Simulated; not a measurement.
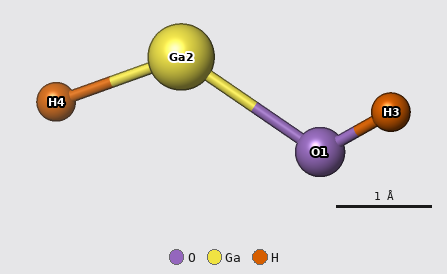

Fig. 1: The starting structure (ball-and-stick view, seen at a tilt; atoms are numbered from 1 in the order of the input). Sticks mark near contacts.

# Geometry relaxation of GaH2O

The run: geometry relaxation of GaH2O, multiplicity 2. Method and program: B3LYP/def2-SVP, UKS.

Figures and captions count atoms from 1; the log counts them from 0 in places.

What the program printed
```
The last accepted step is kept in runs//last_step.txt (removed where the run ends without a failure and the disk answers)
Functional definition: B3LYP
  name "B3LYP"
  parameter a0 = 0.2
  parameter ax = 0.72
  parameter ac = 0.81
  exchange = (1 - a0 - ax)*slater_x + ax*b88_x + a0*exact_x
  correlation = (1 - ac)*vwn_rpa_c + ac*lyp_c
585 factors; integrals over basis functions are off by at most 2.8e-4 eV
mean field evaluation 1: about -54443.9552 eV, gradient 4.1e1 eV
mean field evaluation 2: about -54384.0745 eV, gradient 1.1e2 eV
mean field evaluation 4: about -54449.9057 eV, gradient 6.1e0 eV
mean field evaluation 8: about -54450.0097 eV, gradient 5.6e-2 eV
mean field evaluation 16: about -54450.0097 eV, gradient 2.9e-5 eV
mean field -54450.00968919 eV, -2001.0009485355 hartree, gradient 2.9e-5 eV, S^2 0.752776; 0 other end points of the search recorded, 0 dependent functions left out
the calculation of the forces begins
reference -54450.00988131 eV, -2001.0009555958 hartree; 21, 20 occupied and 35, 36 virtual orbitals, 585 factors
relax step   1: F+E_penalty+E_count = -54450.00968919 eV  Δ(F+E_penalty+E_count) = +0.000e0 eV  max|allowed force component| = 1.145e0 eV/Å  Δτ_max = 0.0000 Å  (27 SCF iters, accepted)
these checks for a lower state are left out or cut short: starts, cluster_reference, orbital_swaps, neighbouring_geometries, increment
585 factors; integrals over basis functions are off by at most 2.9e-4 eV
mean field -54450.08051229 eV, -2001.0035512364 hartree, gradient 6.9e-5 eV, S^2 0.753421; 0 other end points of the search recorded, 0 dependent functions left out
the calculation of the forces begins
reference -54450.08070560 eV, -2001.0035583404 hartree; 21, 20 occupied and 35, 36 virtual orbitals, 585 factors
relax step   2: F+E_penalty+E_count = -54450.08051229 eV  Δ(F+E_penalty+E_count) = -7.082e-2 eV  max|allowed force component| = 3.145e-1 eV/Å  Δτ_max = 0.0801 Å  (28 SCF iters, accepted)
these checks for a lower state are left out or cut short: starts, cluster_reference, orbital_swaps, neighbouring_geometries, increment
585 factors; integrals over basis functions are off by at most 3.0e-4 eV
mean field -54450.09034799 eV, -2001.0039126919 hartree, gradient 4.3e-5 eV, S^2 0.753829; 0 other end points of the search recorded, 0 dependent functions left out
the calculation of the forces begins
reference -54450.09054142 eV, -2001.0039198003 hartree; 21, 20 occupied and 35, 36 virtual orbitals, 585 factors
relax step   3: F+E_penalty+E_count = -54450.09034799 eV  Δ(F+E_penalty+E_count) = -9.836e-3 eV  max|allowed force component| = 1.317e-1 eV/Å  Δτ_max = 0.0440 Å  (28 SCF iters, accepted)
these checks for a lower state are left out or cut short: starts, cluster_reference, orbital_swaps, neighbouring_geometries, increment
585 factors; integrals over basis functions are off by at most 3.0e-4 eV
mean field -54450.09093861 eV, -2001.0039343966 hartree, gradient 4.5e-5 eV, S^2 0.753822; 0 other end points of the search recorded, 0 dependent functions left out
the calculation of the forces begins
reference -54450.09113219 eV, -2001.0039415105 hartree; 21, 20 occupied and 35, 36 virtual orbitals, 585 factors
relax step   4: F+E_penalty+E_count = -54450.09093861 eV  Δ(F+E_penalty+E_count) = -5.906e-4 eV  max|allowed force component| = 5.815e-2 eV/Å  Δτ_max = 0.0103 Å  (28 SCF iters, accepted)
these checks for a lower state are left out or cut short: starts, cluster_reference, orbital_swaps, neighbouring_geometries, increment
585 factors; integrals over basis functions are off by at most 3.0e-4 eV
mean field evaluation 32: about -54450.0863 eV, gradient 5.4e-1 eV
mean field -54450.09140818 eV, -2001.0039516529 hartree, gradient 4.6e-5 eV, S^2 0.753810; 0 other end points of the search recorded, 0 dependent functions left out
the calculation of the forces begins
reference -54450.09160185 eV, -2001.0039587702 hartree; 21, 20 occupied and 35, 36 virtual orbitals, 585 factors
relax step   5: F+E_penalty+E_count = -54450.09140818 eV  Δ(F+E_penalty+E_count) = -4.696e-4 eV  max|allowed force component| = 2.169e-2 eV/Å  Δτ_max = 0.0099 Å  (27 SCF iters, accepted)
these checks for a lower state are left out or cut short: starts, cluster_reference, orbital_swaps, neighbouring_geometries, increment
585 factors; integrals over basis functions are off by at most 3.0e-4 eV
mean field -54450.09143365 eV, -2001.0039525893 hartree, gradient 3.2e-5 eV, S^2 0.753825; 0 other end points of the search recorded, 0 dependent functions left out
the calculation of the forces begins
reference -54450.09162730 eV, -2001.0039597054 hartree; 21, 20 occupied and 35, 36 virtual orbitals, 585 factors
relax step   6: F+E_penalty+E_count = -54450.09143365 eV  Δ(F+E_penalty+E_count) = -2.548e-5 eV  max|allowed force component| = 1.903e-3 eV/Å  Δτ_max = 0.0013 Å  (22 SCF iters, accepted)
```

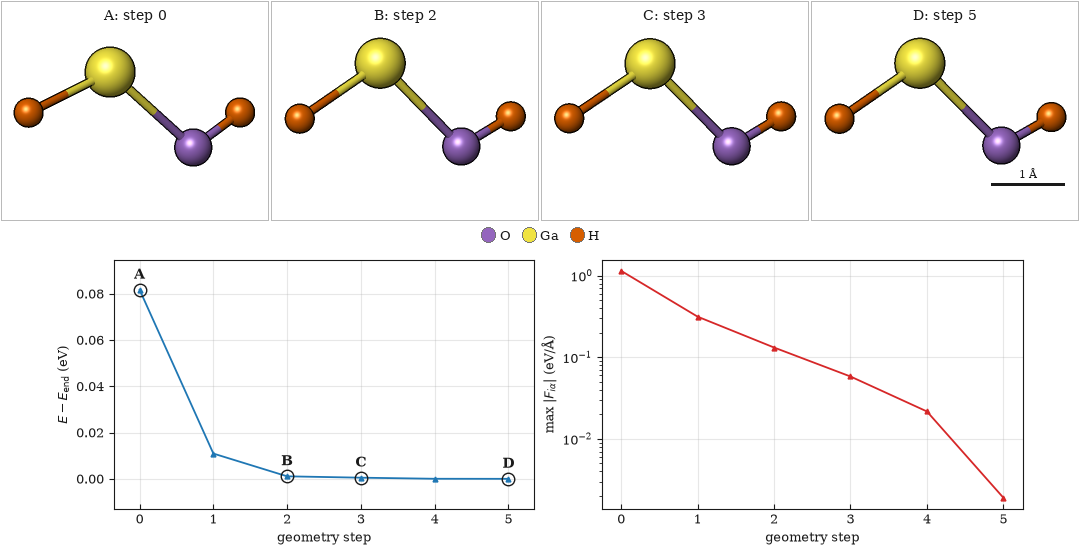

Fig. 2: Frames of the relaxation (ball-and-stick view, seen at a tilt) above the curves, on which the letters mark them (the first geometry is step 0 here and step 1 in the log).

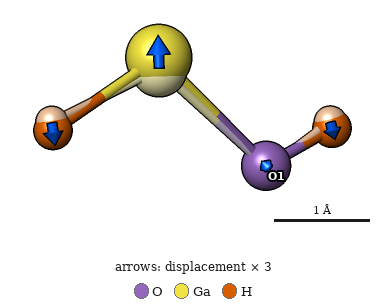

Fig. 3: Start (faint) and end (solid) with the displacements as blue arrows, magnified 3 times (ball-and-stick view, seen at a tilt). The two geometries are laid on each other by the best rigid fit. Over 5 geometry steps the energy falls by 0.082 eV. Largest force component: 1.1 eV/Å at the start, 0.0019 eV/Å at the end. Ga2 moves most after the best rigid fit: 0.12 Å. Largest moves by element: Ga 0.12 Å, H 0.09 Å, O 0.04 Å. Among the contacts that change: Ga2–H4 1.541 → 1.614 Å, O1–Ga2 1.772 → 1.807 Å, O1–H3 0.960 → 0.967 Å. Among the angles that change: O1–Ga2–H4 122.5° → 112.4°, Ga2–O1–H3 113.5° → 116.7°. (Atoms are counted from 1 in the order of the input.)

```
585 factors; integrals over basis functions are off by at most 3.0e-4 eV
mean field -54450.09143365 eV, -2001.0039525893 hartree, gradient 3.2e-5 eV, S^2 0.753825; 1 other end points of the search recorded, 0 dependent functions left out
the calculation of the forces begins
reference -54450.09162730 eV, -2001.0039597054 hartree; 21, 20 occupied and 35, 36 virtual orbitals, 585 factors
Total energy: -54450.09162730 eV, -2001.0039597054 hartree
Atom 0 at    -1.114575     0.507409    -0.481672 Å, force    -0.001903    -0.001051    -0.000586 eV/Å
Atom 1 at     0.518648     0.098995     0.174506 Å, force     0.001640     0.000589     0.000591 eV/Å
Atom 2 at    -1.714988    -0.232682    -0.643010 Å, force     0.001047     0.001360     0.000235 eV/Å
Atom 3 at     1.433415     1.409179     0.404076 Å, force    -0.000784    -0.000898    -0.000240 eV/Å
Dipole moment:    -0.006287    -0.327227     0.026975 e Å
```

Trajectory as extended XYZ (Å, eV, eV/Å), 6 frames, from step=1 to step=6
```
4
Properties=species:S:1:pos:R:3:forces:R:3 step=1 energy=-54450.00969
O    -1.1524    0.5160   -0.4969   -0.4840   0.5525  -0.2330
Ga    0.4700    0.2081    0.1462    0.3049  -1.1445   0.2183
H    -1.6723   -0.2818   -0.6223   -0.2233  -0.2274  -0.0644
H     1.4772    1.3406    0.4269    0.4024   0.8194   0.0792
4
Properties=species:S:1:pos:R:3:forces:R:3 step=2 energy=-54450.08051
O    -1.1295    0.5215   -0.4885   -0.3058   0.0638  -0.1217
Ga    0.4925    0.1328    0.1616    0.2996  -0.3145   0.1418
H    -1.6872   -0.2550   -0.6305   -0.0822   0.0358  -0.0343
H     1.4467    1.3836    0.4114    0.0884   0.2149   0.0143
4
Properties=species:S:1:pos:R:3:forces:R:3 step=3 energy=-54450.09035
O    -1.1184    0.5187   -0.4841   -0.0044  -0.1317   0.0102
Ga    0.5135    0.0959    0.1728    0.0008   0.0687  -0.0058
H    -1.7028   -0.2378   -0.6379   -0.0044   0.0838  -0.0092
H     1.4301    1.4061    0.4031    0.0080  -0.0208   0.0049
4
Properties=species:S:1:pos:R:3:forces:R:3 step=4 energy=-54450.09094
O    -1.1223    0.5139   -0.4851    0.0445  -0.0581   0.0220
Ga    0.5133    0.1032    0.1722   -0.0206   0.0283  -0.0104
H    -1.7082   -0.2401   -0.6399   -0.0078   0.0390  -0.0064
H     1.4397    1.4059    0.4067   -0.0161  -0.0092  -0.0053
4
Properties=species:S:1:pos:R:3:forces:R:3 step=5 energy=-54450.09141
O    -1.1155    0.5078   -0.4821    0.0016  -0.0191   0.0024
Ga    0.5188    0.1003    0.1744   -0.0217  -0.0105  -0.0073
H    -1.7151   -0.2336   -0.6429    0.0155   0.0181   0.0042
H     1.4342    1.4084    0.4045    0.0046   0.0115   0.0007
4
Properties=species:S:1:pos:R:3:forces:R:3 step=6 energy=-54450.09143
O    -1.1146    0.5074   -0.4817   -0.0019  -0.0011  -0.0006
Ga    0.5186    0.0990    0.1745    0.0016   0.0006   0.0006
H    -1.7150   -0.2327   -0.6430    0.0010   0.0014   0.0002
H     1.4334    1.4092    0.4041   -0.0008  -0.0009  -0.0002
```

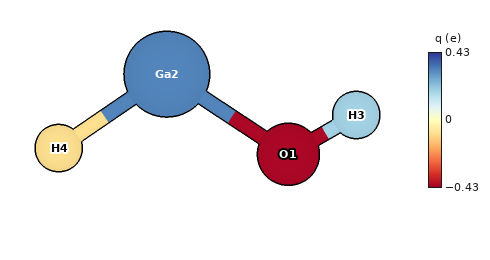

Fig. 4: Mulliken charges, as the colour of each atom (ball-and-stick view, seen on its broad side; atoms are numbered from 1 in the order of the input). By element: O −0.41, Ga +0.32 and H −0.08 to +0.18 e.

This output came from the following input.

The input
```yaml
crystal:
  periodic: [false, false, false]
  atoms:
    - {symbol: O, position_ang: [-1.152400, 0.516000, -0.496900]}
    - {symbol: Ga, position_ang: [0.470000, 0.208100, 0.146200]}
    - {symbol: H, position_ang: [-1.672300, -0.281800, -0.622300]}
    - {symbol: H, position_ang: [1.477200, 1.340600, 0.426900]}
basis:
  gaussian:
    orbitals: def2-SVP
magnetization:
  spin_polarized: true
  initial_magnetization: 1
hamiltonian:
  xc: {name: B3LYP}
relax: {}
```

Command:
```bash
dft run job.yaml --threads 1 --pin off --max-ram 3480MiB --events-out events.jsonl --progress --plain --runs-dir runs
```

Results in brief

| quantity | value |
| --- | --- |
| outcome | converged |
| total energy | −2001.003960 hartree |
| basis functions | 56 |
| largest force | 0.002 eV/Å |
| ⟨S²⟩ | 0.754 |
| SCF solution under orbital rotations | stable |
| dipole moment | 1.58 D |
| hardware | 1 thread of Arm Neoverse V2, 128 GiB of memory available, shared host |
| wall time | 15 s |
| peak memory | 0.13 GiB |
